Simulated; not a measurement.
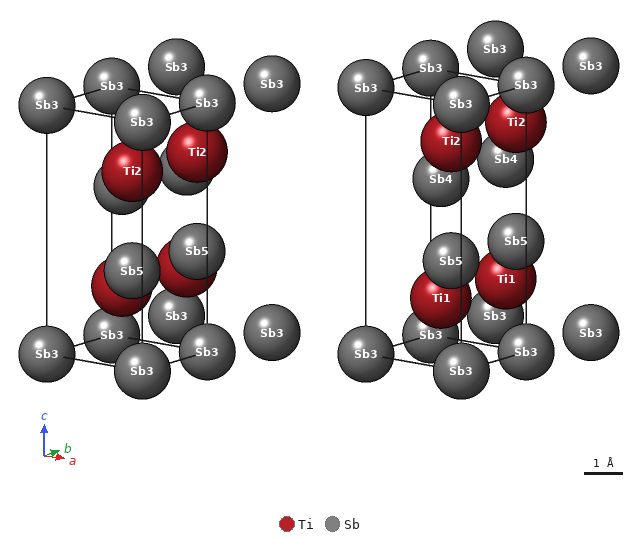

Two geometries of solid Ti$_{2}$Sb$_{3}$ (built on the A-type sesquioxide type) (coarse preliminary run), drawn at one scale. One is the start of a relaxation, the other its converged end. Style: spheres-only. Shown: the cell of the calculation, repeated 1 × 2 × 1 with one cell outlined, slightly off an axis.

These are results of an electronic-structure code, DFT PBE, scalar-relativistic, plane waves, PAW, not measurements. Set-up: plane-wave cutoff 420 eV; k-point mesh 6 × 6 × 4; occupations gaussian; smearing width 0.1 eV; no spin polarisation; cell and atoms relaxed; force threshold 0.04 eV/Å; at most 70 steps.

Which geometry has the lower energy?

Answer. The right one is the relaxed one. Case: A-type sesquioxide type (P-3m1, No. 164). The largest moves relative to the cell, 0.44 Å, are those of Ti1 and Ti2. Ti2 goes along +c. Largest moves by element: Ti 0.44 Å, Sb 0.10 Å. Cell: a = b 4.340 → 4.337 Å (−0.1 %), c 6.753 → 7.237 Å (+7.2 %). Volume +7.0 %. Near-neighbour distances that change, for instance: Ti1–Sb4 2.701 → 3.237 Å, Ti1–Sb5 2.614 → 2.840 Å, Ti1–Sb3 3.003 → 2.836 Å, Sb4–Sb5 3.180 → 3.142 Å. Among the angles between lasting bonds that change: Ti1–Sb3–Ti1 92.6° → 99.8°, Ti1–Sb3–Ti2 87.4° → 80.2°. The space group stays P-3m1 (No. 164). The energy falls by 297 meV per atom in 6 accepted moves (7 points after the start). Largest force component: 2.5 eV/Å at the start, 0.01 eV/Å at the end. The pressure goes from 13.72 to −0.08 GPa. At 1 point the geometry stayed and the basis and grid were re-selected for the new cell (energy shift of 0.4 meV per atom at most each time).

Timing: the PBE cell relaxation behind this (5 atoms in its input) needed 65 s of wall time on one thread of Arm Neoverse V1, with a peak memory of 0.44 GiB. The command was `dft run input.yaml --threads 1 --pin off --max-ram 2560MiB --backend cpu --events-out ev --progress --plain --runs-dir out`. The host was shared, so the time is rough. The program was a development build.
